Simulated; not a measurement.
# PtS2 (P-3m1) under uniaxial strain along c

Wanted: the shifts of the zone-centre modes of PtS2 (P-3m1) with strain.

Main program and level: unnamed code; DFT PBE+D3(BJ), scalar-relativistic, plane waves, PAW; PAW set soft_1.

## 1. Set-up

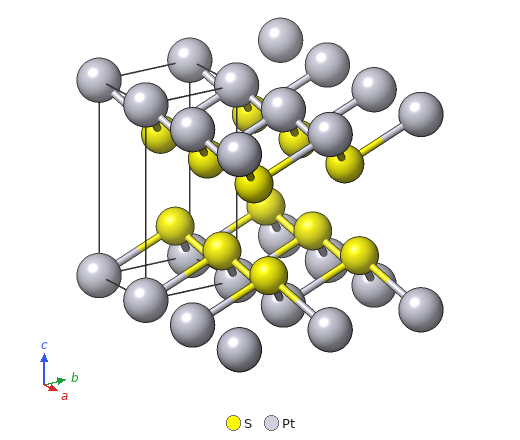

The cell as given, slightly off an axis (sulfur yellow, platinum light grey). 3×2×1 cells are drawn. Bonds to atoms that aren't drawn are left out. Some periodic images of atoms are drawn too.

## 2. A rough relaxation first

A rough relaxation comes first, because large forces or stress need no tight tolerances yet.

Contents of input.yaml:

```yaml
crystal:
  lattice:
    - [3.5432, 0.0, 0.0]
    - [-1.7716, 3.0685012107, 0.0]
    - [0.0, 0.0, 5.0388]
  atoms:
    - { symbol: S, position: [0.33333333, 0.66666667, 0.227] }
    - { symbol: S, position: [0.66666667, 0.33333333, 0.773] }
    - { symbol: Pt, position: [0.0, 0.0, 0.0] }
kpoints:
  mp_grid: { grid: [6, 6, 4] }
hamiltonian:
  xc: pbe
  dispersion: d3bj
  pseudopotentials: { kind: paw, paw: { folder: soft_1 } }
scf:
  occupations: { method: gaussian, width: 0.1 }
output:
  forces: true
  stress: true
  eigenvalues: true
relax:
  adjacent_minimum: "off"
  f_tol: 0.05
  max_steps: 80
  cell: { stress_tol: 0.5 }
```

Run with:

```bash
> dft run input.yaml --threads 4 --pin off --max-ram 10240MiB --backend cpu --events-out ev --progress --plain --runs-dir out
```

Numbers of over 12 decimals in the logs are rounded to 6 here.

Log:

```text
The last accepted step is kept in <dir> (removed where the run ends without a failure and the disk answers)
Engine: dft, aarch64-unknown-linux-gnu
Pseudopotentials: kind: paw
Pseudopotential: S, paw, valence charge 6, recommended cutoff 420 eV (normal), soft_1/S.paw
Pseudopotential: Pt, paw, valence charge 18, recommended cutoff 420 eV (normal), soft_1/Pt.paw
Functional definition: PBE
[...]
cell:  # Å, volume = 52.7524 Å³
    - [3.577977, 0, 1.2033524221587009e-17]
    - [-1.788989, 3.098619, -6.016762110793503e-18]
    - [1.7112926689891674e-17, 0, 4.758134]
  atoms:
    - { symbol: S, position: [0.333333, 0.666667, 0.254602] }
    - { symbol: S, position: [0.666667, 0.333333, 0.745398] }
    - { symbol: Pt, position: [0, 0, -5.164097034939292e-19] }
[key lines of the parts left out:]
SCF converged after 6 iterations
Free energy (F): -14331.151683 eV
Fermi energy:    12.125861 eV
P = ⅓ Tr σ = -0.2158 GPa (-2.158 kbar)
```

Wall time 2.9 s (4 threads of Arm Neoverse V1, shared host); peak memory 0.33 GiB.

Step by step:

| step | energy less that of the first step (eV) | largest force component (eV/Å) | pressure (GPa) | volume (Å³) |
| --- | --- | --- | --- | --- |
| 1 | 0.0000 | 1.2926 | 7.80 | 54.78 |
| 2 | -0.1164 | 0.2903 | 0.78 | 51.90 |
| 3 | -0.1359 | 0.0438 | -0.80 | 53.24 |
| 4 | -0.1374 | 0.0102 | -0.21 | 52.75 |
| 5* | -0.1369 | 0.0102 | -0.22 | 52.75 |

Relaxation steps marked * repeat the geometry before them on a plane-wave basis chosen anew for their cell, so energy and pressure can jump there.

The run keeps the 12 symmetry operations that it works with, so distortions that break them were not tested.

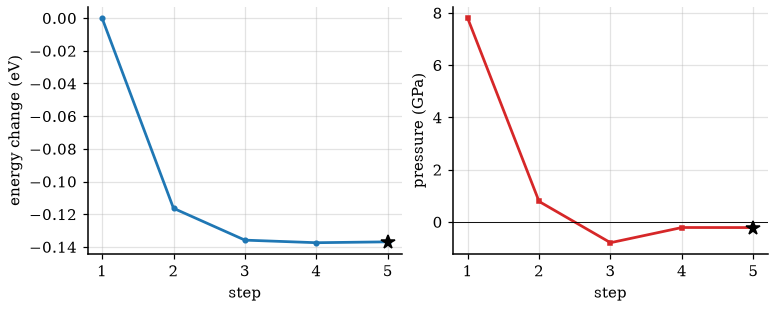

Energy and pressure along the relaxation. Stars mark steps on a basis chosen anew.

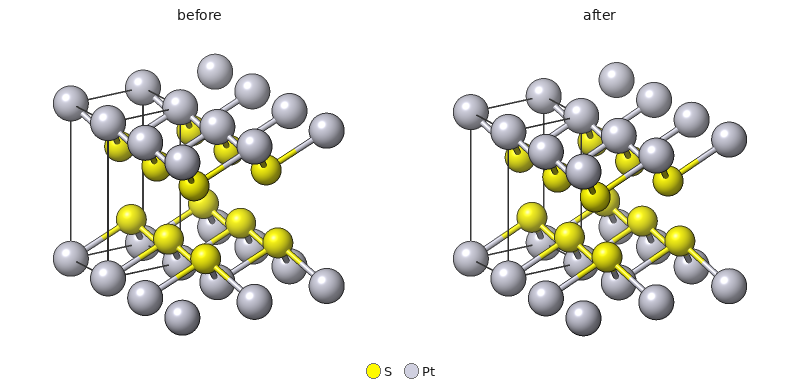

Before and after, at one scale. Bonds to atoms that aren't drawn are left out.

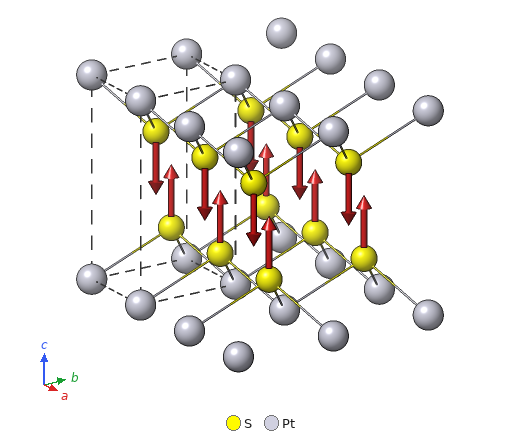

Displacements in the relaxation, exaggerated, measured against the changing cell; the longest in the cell stands for 0.13 Å. Bonds to atoms that aren't drawn are left out. 3×2×1 cells are drawn. Some periodic images of atoms are drawn too.

| conventional cell, symmetrised | before | after | change |
| --- | --- | --- | --- |
| a (Å) | 3.543 | 3.578 | +1.0 % |
| b (Å) | 3.543 | 3.578 | +1.0 % |
| c (Å) | 5.039 | 4.758 | -5.6 % |
| volume (Å³/atom) | 18.26 | 17.58 | -3.7 % |

The atoms that moved most (Å, as changes of fractional coordinates times the final cell):

| atom | dx | dy | dz | length |
| --- | --- | --- | --- | --- |
| S2 | 0.000 | 0.000 | -0.131 | 0.131 |
| S1 | 0.000 | 0.000 | 0.131 | 0.131 |

The relaxed structure:

```xyz
3
Lattice="3.5780 0.0000 0.0000 -1.7890 3.0986 0.0000 0.0000 0.0000 4.7581" Properties=species:S:1:pos:R:3 pbc="T T T"
S     0.0000    2.0657    1.2114
S     1.7890    1.0329    3.5467
Pt    0.0000    0.0000    0.0000
```

A gap read on the k-mesh alone can miss the band edges.

Numbers from this step:

```yaml
pressure: -0.2158 GPa
volume_per_atom: 17.58 Å³
gap_on_the_k_mesh: 0.2084 eV
```

In this step the volume went from 18.26 to 17.58 Å³/atom.

## 3. Relaxation

The cell and atoms are relaxed, since residual forces and stress would shift the frequencies.

Contents of input.yaml:

```yaml
crystal:
  lattice:
    - [3.5779774365, 0.0, 0.0]
    - [-1.7889887182, 3.0986193542, 0.0]
    - [0.0, 0.0, 4.7581335468]
  atoms:
    - { symbol: S, position: [0.3333333333, 0.6666666667, 0.2546022711] }
    - { symbol: S, position: [0.6666666667, 0.3333333333, 0.7453977289] }
    - { symbol: Pt, position: [0.0, 0.0, 0.0] }
kpoints:
  mp_grid: { grid: [12, 12, 8] }
hamiltonian:
  xc: pbe
  dispersion: d3bj
  pseudopotentials: { kind: paw, paw: { folder: soft_1 } }
scf:
  occupations: { method: gaussian, width: 0.01 }
output:
  forces: true
  stress: true
  eigenvalues: true
  write_density: true
  write_potential: true
  elf: true
  volumetric_format: npy
relax:
  adjacent_minimum: "off"
  f_tol: 0.005
  max_steps: 80
  cell: { stress_tol: 0.05 }
```

Log:

```text
[...]
Crystal: 3 atoms, lattice volume = 52.752 Å³
Basis set: ecut = 420 eV, 1005 PW (Γ), exchange–correlation on 48×48×64 points (8 copies of the dense FFT grid, shifted against one another)
Bands: 19, of which v1, the nominal top of the filled ones, is band 15 counted from 1 (14 counted from 0)
Symmetry: 12 space group operations
[...]
k-points: 131 of 1152
[...]
SCF iter   1: F=—  HF=-14331.680248 eV  |F-HF|=—  |Δ(HF+E_count)|=         —  Δρ=7.83e-2  dr2=2.86e0  ethr=3.10e-3  ⟨swp⟩=6.5  Hψ=13995  notcnv=0
[...]
SCF iter   7: F=-14331.157464 eV  HF=-14331.157464 eV  |F-HF|=4.89e-8  |Δ(HF+E_count)|=   1.70e-6  Δρ=7.15e-6  dr2=2.77e-8  ethr=3.33e-10  ⟨swp⟩=12.6  Hψ=21289  notcnv=0
SCF 1 converged in 7 iterations: F = -14331.157464 eV  dr2 = 2.77e-8
[...]
relax step   1: F+E_penalty+E_count = -14331.15746372 eV  Δ(F+E_penalty+E_count) = +0.000e0 eV  max|allowed force component| = 8.123e-3 eV/Å  Δτ_max = 0.0000 Å  P = -0.279 GPa  Ω = 52.752 Å³  (7 SCF iters, dr2 threshold 1.00e-7 eV, accepted)
Crystal: 3 atoms, lattice volume = 52.216 Å³
Basis set: ecut = 420 eV, 993 PW (Γ), exchange–correlation on 48×48×64 points (8 copies of the dense FFT grid, shifted against one another)
[...]
SCF iter   6: F=-14331.159075 eV  HF=-14331.159075 eV  |F-HF|=8.73e-10  |Δ(HF+E_count)|=   6.29e-9  Δρ=1.20e-6  dr2=8.53e-10  ethr=2.79e-11  ⟨swp⟩=6.9  Hψ=16055  notcnv=0
SCF 2 converged in 6 iterations: F = -14331.159075 eV  dr2 = 8.53e-10
relax step   2: F+E_penalty+E_count = -14331.15907513 eV  Δ(F+E_penalty+E_count) = -1.611e-3 eV  max|allowed force component| = 2.552e-3 eV/Å  Δτ_max = 0.0115 Å  P = +0.013 GPa  Ω = 52.216 Å³  energy of the carried Pulay correction = +1.627e-4 eV  (6 SCF iters, dr2 threshold 3.00e-7 eV, accepted)
Crystal: 3 atoms, lattice volume = 51.742 Å³
[...]
SCF iter   6: F=-14331.159694 eV  HF=-14331.159694 eV  |F-HF|=3.82e-10  |Δ(HF+E_count)|=   1.04e-8  Δρ=1.71e-6  dr2=2.30e-9  ethr=8.47e-11  ⟨swp⟩=7.1  Hψ=16459  notcnv=0
SCF 3 converged in 6 iterations: F = -14331.159694 eV  dr2 = 2.30e-9
relax step   3: F+E_penalty+E_count = -14331.15969378 eV  Δ(F+E_penalty+E_count) = -6.186e-4 eV  max|allowed force component| = 2.231e-2 eV/Å  Δτ_max = 0.0086 Å  P = +0.068 GPa  Ω = 51.742 Å³  energy of the carried Pulay correction = +3.078e-4 eV  (6 SCF iters, dr2 threshold 2.34e-7 eV, accepted)
[...]
relax step   4: F+E_penalty+E_count = -14331.15979776 eV  Δ(F+E_penalty+E_count) = -1.040e-4 eV  max|allowed force component| = 5.912e-3 eV/Å  Δτ_max = 0.0001 Å  P = -0.015 GPa  Ω = 51.841 Å³  energy of the carried Pulay correction = +2.774e-4 eV  (6 SCF iters, dr2 threshold 1.46e-7 eV, accepted)
[...]
relax step   5: F+E_penalty+E_count = -14331.15979651 eV  Δ(F+E_penalty+E_count) = +1.254e-6 eV  max|allowed force component| = 7.041e-4 eV/Å  Δτ_max = 0.0008 Å  P = -0.000 GPa  Ω = 51.855 Å³  energy of the carried Pulay correction = +2.729e-4 eV  (6 SCF iters, accepted)
[...]
SCF iter   1: F=—  HF=-14331.159570 eV  |F-HF|=—  |Δ(HF+E_count)|=         —  Δρ=3.96e-5  dr2=1.48e-7  ethr=4.34e-7  ⟨swp⟩=3.7  Hψ=21414  notcnv=0
eigensolver tolerance schedule: the retry pair's looser diagonalisation over-reported the residual by 881.11 of it (diagonalisation noise at 0.14 of the residual, at the tolerance the schedule requests for it); recorded, not acted on — ethr = c·dr2/N_el stays at c = 1.0e-1
[...]
SCF iter   2: F=—  HF=-14331.159543 eV  |F-HF|=—  |Δ(HF+E_count)|=   2.63e-5  Δρ=2.04e-5  dr2=3.27e-8  ethr=4.92e-10  ⟨swp⟩=3.6  Hψ=5823  notcnv=0
[...]
SCF iter   6: F=-14331.159543 eV  HF=-14331.159543 eV  |F-HF|=7.28e-12  |Δ(HF+E_count)|=  3.64e-12  Δρ=1.18e-8  dr2=1.20e-13  ethr=1.00e-12  ⟨swp⟩=5.0  Hψ=11085  notcnv=0
SCF 6 converged in 6 iterations: F = -14331.159543 eV  dr2 = 1.20e-13
relax step   6: F+E_penalty+E_count = -14331.15954329 eV  Δ(F+E_penalty+E_count) = +2.532e-4 eV  max|allowed force component| = 7.681e-4 eV/Å  Δτ_max = 0.0000 Å  P = +0.001 GPa  Ω = 51.855 Å³  stress off target by 2.82e-3 GPa  SCF on the basis re-selected at this cell (its energy is not comparable with the rows above)  (6 SCF iters)
[...]
SCF converged after 6 iterations
Free energy (F): -14331.159543 eV
[...]
Internal energy: -14331.159543 eV  (E = F + TS)
E sigma→0 (E₀):  -14331.159543 eV
Fermi energy:    12.512888 eV
[...]
--- Forces (eV/Å), atoms counted from 1 ---
  atom   1  S     -0.00000000    -0.00000000     0.00076813
  atom   2  S      0.00000000     0.00000000    -0.00076813
  atom   3  Pt     0.00000000    -0.00000000     0.00000000
  max |Σ_I F_I| component: 2.17e-19 eV/Å
--- Stress (GPa, compression-positive) ---
        0.002374      -0.000000      -0.000000
       -0.000000       0.002374       0.000000
       -0.000000       0.000000      -0.002818
  P = ⅓ Tr σ = 0.0006 GPa (0.006 kbar)
--- Band table (eV; the first three rows and the last of 131) ---
  k-point 0: bands = [... 11 lower, 9.9526, 10.8349, 10.8349, 12.4857, 13.5988, 13.5988, 16.0318, 17.4210]
  k-point 1: bands = [... 11 lower, 9.9159, 10.7458, 10.7458, 12.1886, 13.7536, 13.7536, 16.2040, 17.7291]
  k-point 2: bands = [... 11 lower, 9.7659, 10.5506, 10.5506, 11.5623, 14.1265, 14.1265, 16.6908, 18.3978]
  k-point 130: bands = [... 11 lower, 7.7937, 8.6335, 9.8787, 9.8787, 14.4276, 14.4276, 19.1041, 19.8683]
--- Relaxed structure (5 steps of the walk, 5 accepted, 1 SCFs on fresh bases) ---
[...]
cell:  # Å, volume = 51.8555 Å³
    - [3.583086, -2.8908841195000815e-11, -4.866486062507633e-18]
    - [-1.791543, 3.103043, 2.4332430312538117e-18]
    - [-6.471642429253312e-18, 0, 4.663903]
  atoms:
    - { symbol: S, position: [0.333333, 0.666667, 0.258645] }
    - { symbol: S, position: [0.666667, 0.333333, 0.741355] }
    - { symbol: Pt, position: [0, 0, 0] }
```

It took 13 s on 4 threads; peak memory 0.43 GiB; 48 s of CPU time.

Relaxation path:

| step | energy less that of the first step (eV) | largest force component (eV/Å) | pressure (GPa) | volume (Å³) |
| --- | --- | --- | --- | --- |
| 1 | 0.0000 | 0.0081 | -0.28 | 52.75 |
| 2 | -0.0016 | 0.0026 | 0.01 | 52.22 |
| 3 | -0.0022 | 0.0223 | 0.07 | 51.74 |
| 4 | -0.0023 | 0.0059 | -0.02 | 51.84 |
| 5 | -0.0023 | 0.0007 | 0.00 | 51.86 |
| 6* | -0.0021 | 0.0008 | 0.00 | 51.86 |

Relaxation steps marked * repeat the geometry before them on a plane-wave basis chosen anew for their cell, so energy and pressure can jump there.

The run keeps the 12 symmetry operations that it works with, so distortions that break them were not tested.

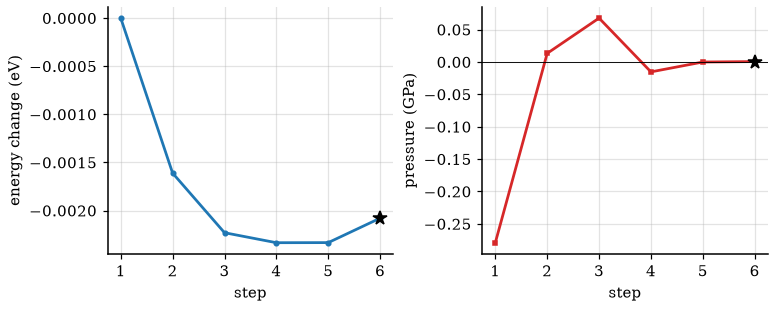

Energy and pressure along the relaxation. Stars mark steps on a basis chosen anew.

| conventional cell, symmetrised | before | after | change |
| --- | --- | --- | --- |
| a (Å) | 3.578 | 3.583 | +0.1 % |
| b (Å) | 3.578 | 3.583 | +0.1 % |
| c (Å) | 4.758 | 4.664 | -2.0 % |
| volume (Å³/atom) | 17.58 | 17.29 | -1.7 % |

The atoms that moved most (Å, as changes of fractional coordinates times the final cell):

| atom | dx | dy | dz | length |
| --- | --- | --- | --- | --- |
| S1 | 0.000 | 0.000 | 0.019 | 0.019 |
| S2 | 0.000 | 0.000 | -0.019 | 0.019 |

Final coordinates:

```xyz
3
Lattice="3.5831 0.0000 0.0000 -1.7915 3.1030 0.0000 0.0000 0.0000 4.6639" Properties=species:S:1:pos:R:3 pbc="T T T"
S     0.0000    2.0687    1.2063
S     1.7915    1.0343    3.4576
Pt    0.0000    0.0000    0.0000
```

Numbers from this step:

* pressure: 6.43e-4 GPa
* volume per atom: 17.29 Å³
* gap on the k-mesh: 0.05737 eV

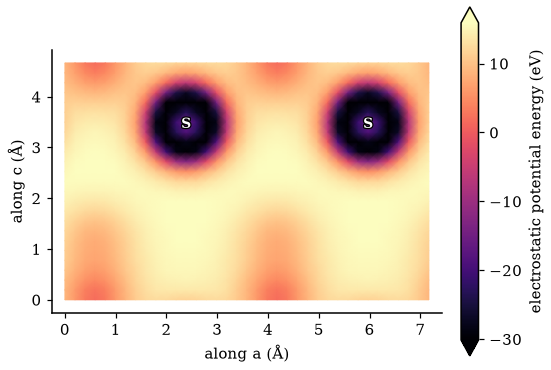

Electrostatic potential energy in the ac plane at fractional y = 0.333, with atoms of S within 0.2 Å of it. With pseudopotentials it is smooth inside the atoms' cores, unlike the true potential.

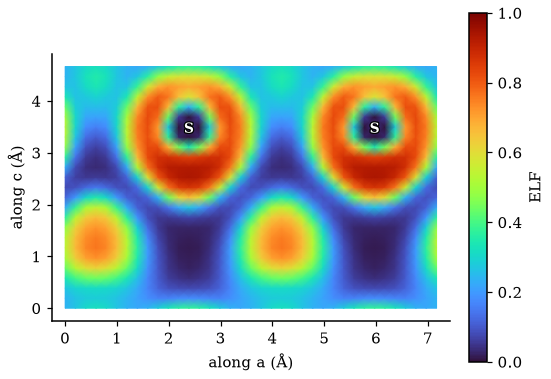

ELF in the ac plane at fractional y = 0.333, with atoms of S within 0.2 Å of it. It is the smooth field of the valence electrons, not physical close to the nuclei.

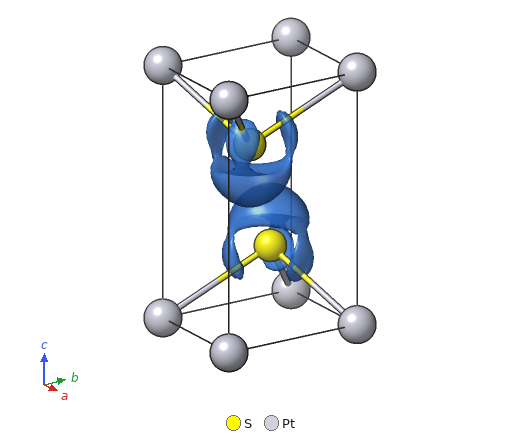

Surface of ELF = 0.85. Bonds to atoms that aren't drawn are left out.

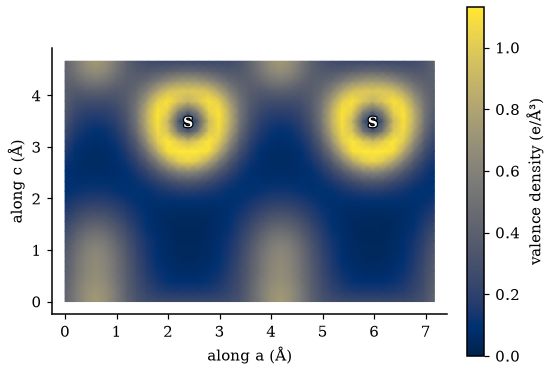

Valence density in the ac plane at fractional y = 0.333, with atoms of S within 0.2 Å of it. It is the smooth field of the valence electrons, not physical close to the nuclei.

In this step the volume went from 17.58 to 17.29 Å³/atom.

## 4. Tight relaxation

Phonons need small forces and stress, so the relaxation is finished with tight tolerances on 12×12×8 k points.

input.yaml, the sections that differ from step 3:

```yaml
crystal:
  lattice:
    - [3.5830859634, 0.0, 0.0]
    - [-1.7915429817, 3.1030434682, 0.0]
    - [0.0, 0.0, 4.6639029698]
  atoms:
    - { symbol: S, position: [0.3333333333, 0.6666666667, 0.2586451416] }
    - { symbol: S, position: [0.6666666667, 0.3333333333, 0.7413548584] }
    - { symbol: Pt, position: [0.0, 0.0, 0.0] }
output:
  forces: true
  stress: true
  eigenvalues: true
relax:
  adjacent_minimum: "off"
  f_tol: 0.001
  max_steps: 60
  cell: { stress_tol: 0.01 }
# kpoints, hamiltonian, scf: as in step 3
```

Log:

```text
[...]
Crystal: 3 atoms, lattice volume = 51.855 Å³
Basis set: ecut = 420 eV, 993 PW (Γ), exchange–correlation on 48×48×64 points (8 copies of the dense FFT grid, shifted against one another)
Bands: 19, of which v1, the nominal top of the filled ones, is band 15 counted from 1 (14 counted from 0)
Symmetry: 12 space group operations
[...]
k-points: 131 of 1152
[...]
--- Relaxed structure (1 steps of the walk, 1 accepted, 1 SCFs on fresh bases) ---
[...]
cell:  # Å, volume = 51.8555 Å³
    - [3.583086, 0.0, 0.0]
    - [-1.791543, 3.103043, 0.0]
    - [0.0, 0.0, 4.6639029698]
  atoms:
    - { symbol: S, position: [0.333333, 0.666667, 0.2586451416] }
    - { symbol: S, position: [0.666667, 0.333333, 0.7413548584] }
    - { symbol: Pt, position: [0.0, 0.0, 0.0] }
[key lines of the parts left out:]
SCF converged after 8 iterations
Free energy (F): -14331.159543 eV
Fermi energy:    12.512888 eV
P = ⅓ Tr σ = 0.0006 GPa (0.006 kbar)
```

It took 4.8 s on 4 threads; peak memory 0.42 GiB.

Little changed from the start: no atom moved by 0.005 Å and no cell edge by 0.1 %.

The largest force component left is 0.77 meV/Å and the pressure is 0.001 GPa, within the tolerances set. The cell now holds 17.29 Å³/atom.

[end of part 1 of 2]

[Logs are printed without paths, hosts, clocks, repeated set-up lines and the standing remarks that a program may print on its own settings, such as how far it seeks lower states.]

[Hosts, paths, dates, database ids (printed as entryN), source tags and the programs' standing remarks are cut or masked in the printed files.]
